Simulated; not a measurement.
# BNH4F2: geometry relaxation

System: BNH4F2.
Method: RKS PBE0-D4/6-31G*.

The input holds or restrains some coordinates. It belongs to a series of runs on one base structure; here: pulled along the bonds that form and break, towards end B.

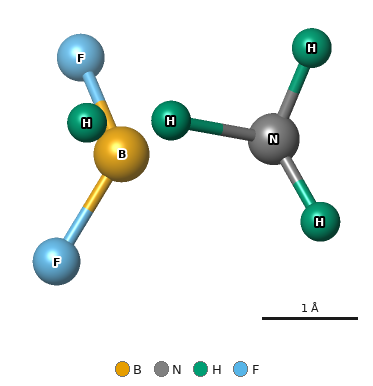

**Figure 1.** The input geometry (ball-and-stick view, seen at a tilt). Bond lengths as drawn: B–F 1.32 Å and H–N 1.06 to 1.28 Å.

## Input
```yaml
crystal:
  periodic: [false, false, false]
  atoms:
    - { symbol: B, position_ang: [0.0, 0.0, 0.0] }
    - { symbol: "N", position_ang: [0.0, 0.0, 1.9] }
    - { symbol: H, position_ang: [-0.877, -0.2713, 2.43] }
    - { symbol: H, position_ang: [0.877, 0.2713, 2.43] }
    - { symbol: F, position_ang: [1.1431, 0.0, -0.66] }
    - { symbol: F, position_ang: [-1.1431, 0.0, -0.66] }
    - { symbol: H, position_ang: [-0.1864, 1.4017, 0.4698] }
    - { symbol: H, position_ang: [-0.1534, 1.1538, 1.3606] }
basis:
  gaussian: { orbitals: "6-31G*" }
hamiltonian:
  xc: pbe0
  dispersion: d4
relax:
  f_tol: 0.15
  max_steps: 25
  restrain:
    - { distance: [0, 6], at: 1.19, k: 30.0 }
    - { distance: [7, 1], at: 1.06, k: 30.0 }
    - { distance: [0, 1], at: 2.75, k: 30.0 }
    - { distance: [7, 6], at: 1.86, k: 30.0 }
output:
  orbitals: {}
```

Run as:
```bash
dft run input.yaml --threads 1 --pin off --max-ram 2048MiB --backend cpu --events-out ev --progress --plain --runs-dir out
```

## What the program printed
```
The last accepted step is kept in [file] (removed where the run ends without a failure and the disk answers)
Engine: dft, x86_64-unknown-linux-gnu
Functional definition: PBE0
  parameter a = 0.25
  parameter kappa = 0.804
  parameter beta = 0.06672455060314922
  exchange = (1 - a)*pbe_x(kappa = kappa, mu = beta*pi^2/3) + a*exact_x
  correlation = pbe_c(beta = beta)
728 factors; integrals over basis functions are off by at most 6.9e-4 eV
mean field evaluation 1: about -7652.1739 eV, gradient 5.1e1 eV
mean field evaluation 2: about -7646.4427 eV, gradient 7.2e1 eV
mean field evaluation 4: about -7656.7360 eV, gradient 3.0e0 eV
mean field evaluation 8: about -7656.7657 eV, gradient 2.0e-2 eV
mean field evaluation 16: about -7656.7657 eV, gradient 2.2e-5 eV
mean field -7656.76567505 eV, -281.3809486159 hartree, gradient 2.2e-5 eV, S^2 0.000000; 0 other end points of the search recorded, 0 dependent functions left out
the calculation of the forces begins
reference -7656.76569041 eV, -281.3809491804 hartree; 17, 17 occupied and 51, 51 virtual orbitals, 728 factors
relax step   1: F+E_penalty+E_count = -7656.84422482 eV  Δ(F+E_penalty+E_count) = +0.000e0 eV  max|allowed force component| = 4.505e0 eV/Å  E_restraint = 26.03954229 eV  max|allowed force component, restraints' pulls added| = 3.178e1 eV/Å  Δτ_max = 0.0000 Å  (25 SCF iters, accepted)
  distance B 0 - H 6 = 1.4900 Å
  distance H 7 - N 1 = 1.2829 Å
  distance B 0 - N 1 = 1.9000 Å
  distance H 7 - H 6 = 0.9252 Å
these checks for a lower state are left out or cut short: starts, cluster_reference, orbital_swaps, neighbouring_geometries, increment
728 factors; integrals over basis functions are off by at most 5.4e-4 eV
mean field -7657.58528865 eV, -281.4110688600 hartree, gradient 8.9e-5 eV, S^2 0.000000; 0 other end points of the search recorded, 0 dependent functions left out
[... from here on the field's lines of each further geometry are left out, up to the last ...]
relax step   2: F+E_penalty+E_count = -7657.66219419 eV  Δ(F+E_penalty+E_count) = -8.180e-1 eV  max|allowed force component| = 6.105e0 eV/Å  E_restraint = 11.34427627 eV  max|allowed force component, restraints' pulls added| = 1.963e1 eV/Å  Δτ_max = 0.1927 Å  (29 SCF iters, accepted)
relax step   3: F+E_penalty+E_count = -7658.81621087 eV  Δ(F+E_penalty+E_count) = -1.154e0 eV  max|allowed force component| = 4.315e0 eV/Å  E_restraint = 3.24418015 eV  max|allowed force component, restraints' pulls added| = 9.996e0 eV/Å  Δτ_max = 0.1950 Å  (31 SCF iters, accepted)
relax step   4: F+E_penalty+E_count = -7659.34937458 eV  Δ(F+E_penalty+E_count) = -5.332e-1 eV  max|allowed force component| = 2.977e0 eV/Å  E_restraint = 0.44430568 eV  max|allowed force component, restraints' pulls added| = 3.857e0 eV/Å  Δτ_max = 0.1949 Å  (32 SCF iters, accepted)
relax step   5: F+E_penalty+E_count = -7659.52249219 eV  Δ(F+E_penalty+E_count) = -1.731e-1 eV  max|allowed force component| = 3.502e0 eV/Å  E_restraint = 0.04658883 eV  max|allowed force component, restraints' pulls added| = 3.572e0 eV/Å  Δτ_max = 0.1941 Å  (26 SCF iters, accepted)
relax step   6: F+E_penalty+E_count = -7659.81546224 eV  Δ(F+E_penalty+E_count) = -2.930e-1 eV  max|allowed force component| = 2.073e0 eV/Å  E_restraint = 0.02425122 eV  max|allowed force component, restraints' pulls added| = 2.277e0 eV/Å  Δτ_max = 0.2000 Å  (27 SCF iters, accepted)
relax step   7: F+E_penalty+E_count = -7659.75273781 eV  Δ(F+E_penalty+E_count) = +6.272e-2 eV  max|allowed force component| = 1.712e0 eV/Å  E_restraint = 0.00828327 eV  max|allowed force component, restraints' pulls added| = 1.716e0 eV/Å  Δτ_max = 0.1944 Å  (32 SCF iters, rejected (line search))
relax step   8: F+E_penalty+E_count = -7659.93451306 eV  Δ(F+E_penalty+E_count) = -1.191e-1 eV  max|allowed force component| = 9.010e-1 eV/Å  E_restraint = 0.01154851 eV  max|allowed force component, restraints' pulls added| = 6.232e-1 eV/Å  Δτ_max = 0.0949 Å  (26 SCF iters, accepted)
relax step   9: F+E_penalty+E_count = -7659.97072847 eV  Δ(F+E_penalty+E_count) = -3.622e-2 eV  max|allowed force component| = 8.234e-1 eV/Å  E_restraint = 0.01293675 eV  max|allowed force component, restraints' pulls added| = 1.703e-1 eV/Å  Δτ_max = 0.0996 Å  (26 SCF iters, accepted)
the calculation of the forces begins
reference -7659.91051020 eV, -281.4965191762 hartree; 17, 17 occupied and 51, 51 virtual orbitals, 728 factors
relax step  10: F+E_penalty+E_count = -7659.97825218 eV  Δ(F+E_penalty+E_count) = -7.524e-3 eV  max|allowed force component| = 7.793e-1 eV/Å  E_restraint = 0.01379164 eV  max|allowed force component, restraints' pulls added| = 1.390e-2 eV/Å  Δτ_max = 0.0720 Å  (26 SCF iters, accepted)
  distance B 0 - H 6 = 1.1923 Å
  distance H 7 - N 1 = 1.0353 Å
  distance B 0 - N 1 = 2.7406 Å
  distance H 7 - H 6 = 1.8747 Å
728 factors; integrals over basis functions are off by at most 3.7e-4 eV
mean field evaluation 96: about -7659.9105 eV, gradient 8.3e-6 eV
```

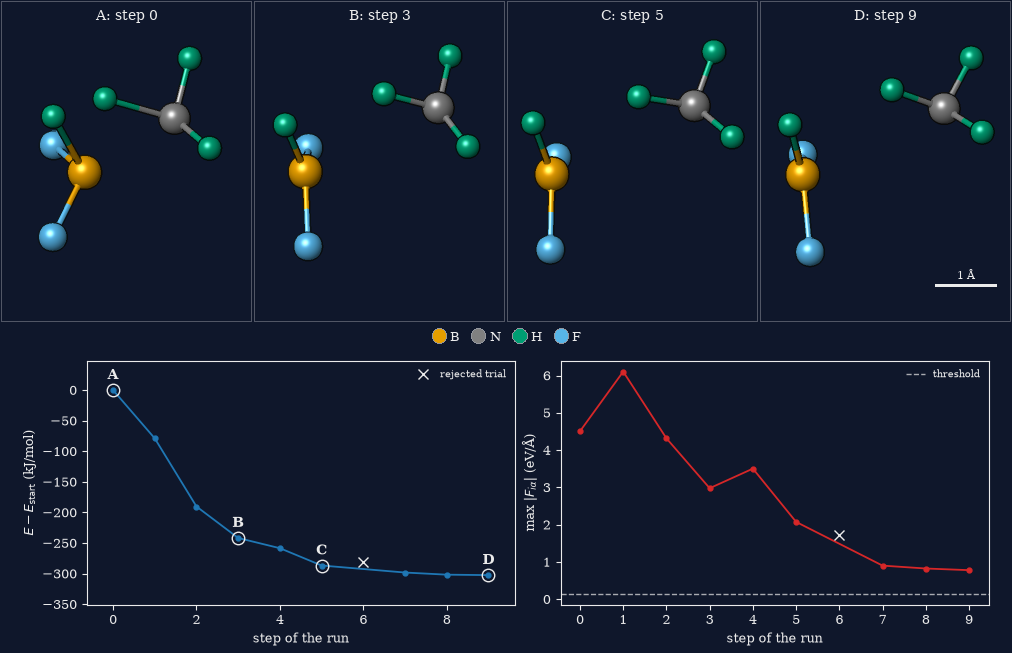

**Figure 2.** Frames of the restrained relaxation (ball-and-stick view, seen at a tilt) above the curves, on which the letters mark them (the first geometry is step 0 here and step 1 in the log).

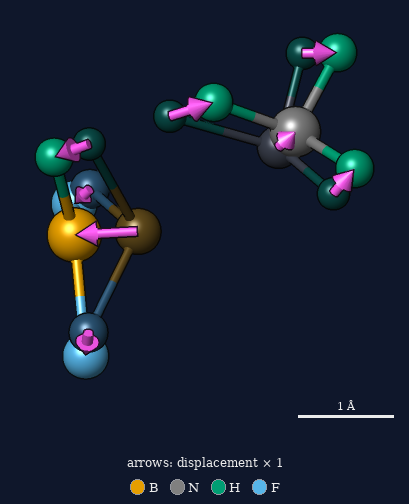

**Figure 3.** Start (faint) and end (solid) with the displacements as pink arrows, at true length (ball-and-stick view, seen at a tilt). The two geometries are laid on each other by the best rigid fit. The atom that moves furthest after the best rigid fit is B1 (0.67 Å). By element the largest moves are B 0.67 Å, H 0.52 Å, F 0.35 Å, N 0.29 Å. Among the contacts that change: B1–H7 1.490 → 1.192 Å, N2–H8 1.283 → 1.035 Å, N2–H3 1.060 → 1.016 Å. Among the angles that change: F6–B1–H7 92.8° → 120.4°, F5–B1–H7 105.4° → 120.7°, H4–N2–H8 94.5° → 107.1°. After 9 geometry steps the energy has fallen by 302.4 kJ/mol. The largest force component goes from 4.5 to 0.78 eV/Å. The line search rejected the trial step at point 6 (counted from 0) and went back. (Atoms are counted from 1 in the order of the input.)

```
mean field -7659.91049375 eV, -281.4965185716 hartree, gradient 9.8e-6 eV, S^2 0.000000; 1 other end points of the search recorded, 0 dependent functions left out
the calculation of the forces begins
reference -7659.91051020 eV, -281.4965191762 hartree; 17, 17 occupied and 51, 51 virtual orbitals, 728 factors
Total energy: -7659.97826864 eV, -281.4990092526 hartree
Atom 0 at    -0.037054     0.410160    -0.535393 Å, force     0.009676    -0.106735     0.257042 eV/Å
Atom 1 at    -0.021637     0.065689     2.183451 Å, force    -0.112870     0.724532    -0.505849 eV/Å
Atom 2 at    -0.801448    -0.194025     2.780543 Å, force     0.002906     0.006767    -0.004558 eV/Å
Atom 3 at     0.814304     0.076614     2.760894 Å, force    -0.008287    -0.008062    -0.003704 eV/Å
Atom 4 at     1.136347    -0.052694    -0.919325 Å, force    -0.000196     0.003133    -0.004854 eV/Å
Atom 5 at    -1.123630    -0.239450    -0.905214 Å, force    -0.000301    -0.006439    -0.005217 eV/Å
Atom 6 at    -0.122151     1.451519     0.039036 Å, force     0.004780     0.166065    -0.388612 eV/Å
Atom 7 at    -0.184532     1.037687     1.866409 Å, force     0.104292    -0.779261     0.655752 eV/Å
Dipole moment:    -0.039157     0.304198     0.520665 e Å
```

## Trajectory as extended XYZ (Å, eV, eV/Å), 10 frames, from step=1 to step=10
```
8
Properties=species:S:1:pos:R:3:forces:R:3 step=1 energy=-7656.84422
B     0.0000    0.0000    0.0000   -0.0809   4.5047   2.2637
N     0.0000    0.0000    1.9000   -0.3388  -0.0780  -0.1836
H    -0.8770   -0.2713    2.4300    1.9120   0.0363  -0.4227
H     0.8770    0.2713    2.4300   -1.3852  -1.4609  -0.5090
F     1.1431    0.0000   -0.6600    0.3626  -1.3042   0.4316
F    -1.1431    0.0000   -0.6600   -0.6103  -1.9940   0.1259
H    -0.1864    1.4017    0.4698    0.4397   1.6190  -1.9394
H    -0.1534    1.1538    1.3606   -0.2992  -1.3228   0.2334
8
Properties=species:S:1:pos:R:3:forces:R:3 step=2 energy=-7657.66219
B    -0.0057    0.1038   -0.1015   -0.2947   6.1047   1.5842
N    -0.0058    0.0176    2.0304   -0.2055   3.2914  -3.9721
H    -0.8753   -0.2779    2.4533    0.5711  -0.1029   1.0804
H     0.8815    0.2594    2.4524   -0.1382  -1.2291   1.2338
F     1.1584   -0.0150   -0.6790    0.8814  -1.7551  -0.1540
F    -1.1639   -0.0240   -0.6841   -1.2769  -2.6509  -0.6483
H    -0.1797    1.4135    0.2776    0.8317  -0.5154  -0.5950
H    -0.1492    1.0782    1.5213   -0.3690  -3.1427   1.4710
8
Properties=species:S:1:pos:R:3:forces:R:3 step=3 energy=-7658.81621
B    -0.0135    0.2398   -0.2410   -0.2926   4.3148   0.8975
N    -0.0103    0.0603    2.1243   -0.2667   2.4643  -4.0413
H    -0.8758   -0.2783    2.4778    0.1383  -0.4233   1.4923
H     0.8909    0.2468    2.4823    0.7223  -1.2152   1.9435
F     1.1774   -0.0458   -0.6937    0.3965  -1.4991  -0.2916
F    -1.1901   -0.0691   -0.7071   -0.7525  -2.3540  -0.7066
H    -0.1623    1.4027    0.1435    0.7442  -0.0618  -0.1056
H    -0.1560    0.9992    1.6843   -0.6895  -1.2257   0.8118
8
Properties=species:S:1:pos:R:3:forces:R:3 step=4 energy=-7659.34937
B    -0.0212    0.3587   -0.3953   -0.3099   0.9816   0.6646
N    -0.0136    0.0785    2.1919    0.2379   1.8060  -2.9771
H    -0.8749   -0.2980    2.5223    0.3516  -0.5232   1.3569
H     0.9154    0.2112    2.5387   -0.0739  -1.2280   1.4943
F     1.1854   -0.0912   -0.7026   -0.7164  -0.5447  -0.2506
F    -1.2060   -0.1370   -0.7238    0.6565  -1.0286  -0.3929
H    -0.1399    1.4423    0.0564    0.4368   0.6918  -0.1627
H    -0.1850    0.9910    1.7828   -0.5827  -0.1550   0.2675
8
Properties=species:S:1:pos:R:3:forces:R:3 step=5 energy=-7659.52249
B    -0.0070    0.3998   -0.5036   -1.2013   3.1530   2.1411
N    -0.0272    0.0997    2.2422   -2.8677   1.4950  -2.4770
H    -0.8457   -0.3305    2.7114    1.5577   0.5134   0.0442
H     0.8849    0.1280    2.5991    0.9506  -0.3257   1.3097
F     1.0960   -0.0909   -0.8263    3.5023  -1.6749  -1.1337
F    -1.1005   -0.1939   -0.7587   -2.3825  -1.4855  -0.7184
H    -0.0619    1.5032   -0.0179    0.0979   0.0387  -0.3856
H    -0.2783    1.0402    1.8242    0.3431  -1.7139   1.2196
8
Properties=species:S:1:pos:R:3:forces:R:3 step=6 energy=-7659.81546
B    -0.0414    0.3941   -0.4992   -0.5911   1.7038   0.5292
N     0.0231    0.0590    2.2409   -1.1376   1.1518  -2.0728
H    -0.7760   -0.3160    2.7430    0.4565   0.1515   0.3474
H     0.8540    0.2144    2.7711    0.2743  -0.0963   0.7593
F     1.0788   -0.1298   -0.8281    1.7722  -0.9473  -0.3595
F    -1.1432   -0.1270   -0.9423   -1.1162  -0.7277  -0.2019
H    -0.0815    1.4904   -0.0152    0.0379  -0.0138  -0.0580
H    -0.2537    0.9704    1.8000    0.3040  -1.2222   1.0563
8
Properties=species:S:1:pos:R:3:forces:R:3 step=7 energy=-7659.75274 accepted=F
B    -0.0845    0.4473   -0.5534    0.1390  -1.4084   0.1208
N     0.1051    0.0383    2.1527    1.3910   1.7013   1.3387
H    -0.6947   -0.3563    2.6317   -0.2441  -0.0844   0.1701
H     0.8056    0.2957    2.9409   -1.4125  -0.7784  -1.7119
F     1.0566   -0.2353   -0.6969   -0.8681   0.7426  -0.2201
F    -1.2083   -0.1033   -1.0421    0.8819   0.5399   0.3106
H    -0.1204    1.4934    0.0203    0.0162   0.1635  -0.5570
H    -0.1992    0.9757    1.8172    0.0968  -0.8760   0.5488
8
Properties=species:S:1:pos:R:3:forces:R:3 step=8 energy=-7659.93451
B    -0.0249    0.4395   -0.5409   -0.6167  -0.4815   0.7837
N    -0.0108    0.0491    2.1693   -0.5812   0.9010  -0.6478
H    -0.7667   -0.2639    2.7829    0.4436   0.0636  -0.0130
H     0.8531    0.1636    2.6910   -0.1550  -0.1204   0.1828
F     1.1227   -0.1353   -0.8021    0.2680   0.0249  -0.3012
F    -1.1463   -0.1758   -0.8968    0.3108   0.2190  -0.1201
H    -0.0896    1.4828    0.0337    0.1035   0.2713  -0.5576
H    -0.2773    0.9956    1.8333    0.2272  -0.8779   0.6733
8
Properties=species:S:1:pos:R:3:forces:R:3 step=9 energy=-7659.97073
B    -0.0280    0.4187   -0.5362   -0.0722  -0.1886   0.4109
N    -0.0117    0.0603    2.1792   -0.2756   0.8050  -0.5006
H    -0.7782   -0.2504    2.7740    0.1703   0.0269  -0.0140
H     0.8256    0.1471    2.7510   -0.1154  -0.0623   0.0121
F     1.1257   -0.1035   -0.8964    0.0423   0.0404  -0.0784
F    -1.1404   -0.1938   -0.8958    0.0192   0.0095  -0.0516
H    -0.0836    1.4611    0.0406    0.0602   0.1925  -0.4387
H    -0.2493    1.0161    1.8540    0.1712  -0.8234   0.6602
8
Properties=species:S:1:pos:R:3:forces:R:3 step=10 energy=-7659.97825
B    -0.0371    0.4102   -0.5354    0.0097  -0.1067   0.2570
N    -0.0216    0.0657    2.1835   -0.1129   0.7245  -0.5058
H    -0.8014   -0.1940    2.7805    0.0029   0.0068  -0.0046
H     0.8143    0.0766    2.7609   -0.0083  -0.0081  -0.0037
F     1.1363   -0.0527   -0.9193   -0.0002   0.0031  -0.0049
F    -1.1236   -0.2394   -0.9052   -0.0003  -0.0064  -0.0052
H    -0.1222    1.4515    0.0390    0.0048   0.1661  -0.3886
H    -0.1845    1.0377    1.8664    0.1043  -0.7793   0.6558
```

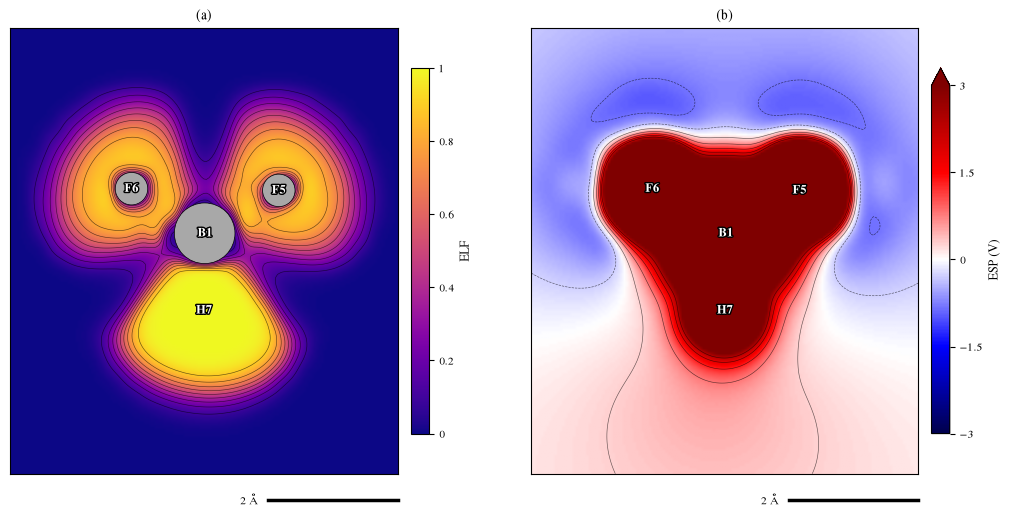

**Figure 4.** (a) electron localisation function; (b) electrostatic potential on the plane of atoms F5, B1 and F6. Grey discs, where drawn, cover atomic cores. B–H (1.19 Å): the ELF climbs to about 1 towards the hydrogen, as it does in any bond to H (a covalent bond by its length).

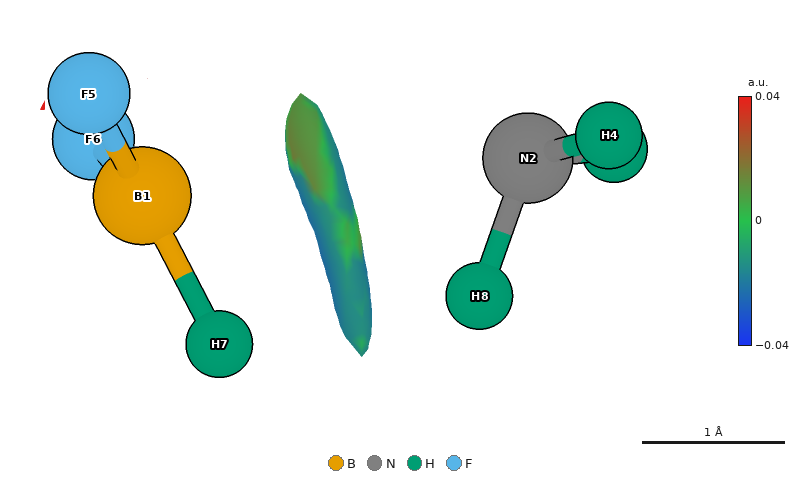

**Figure 5.** Non-covalent interaction (NCI) plot: the surface where the reduced density gradient is 0.6, for densities under 0.05 a.u., coloured by sign(λ₂)ρ; seen from the side.

## Summary

| quantity | value |
| --- | --- |
| outcome | converged under the restraints of the input |
| total energy | −7659.9783 eV |
| mean-field energy | −7659.9105 eV |
| largest force (length of the vector) at the end, held atoms and coordinates included | 1.024 eV/Å |
| hardware | 1 thread of Intel Xeon (Granite Rapids), 32 GiB of memory available, shared host |
| wall time | 13 s |
| peak memory | 0.15 GiB |
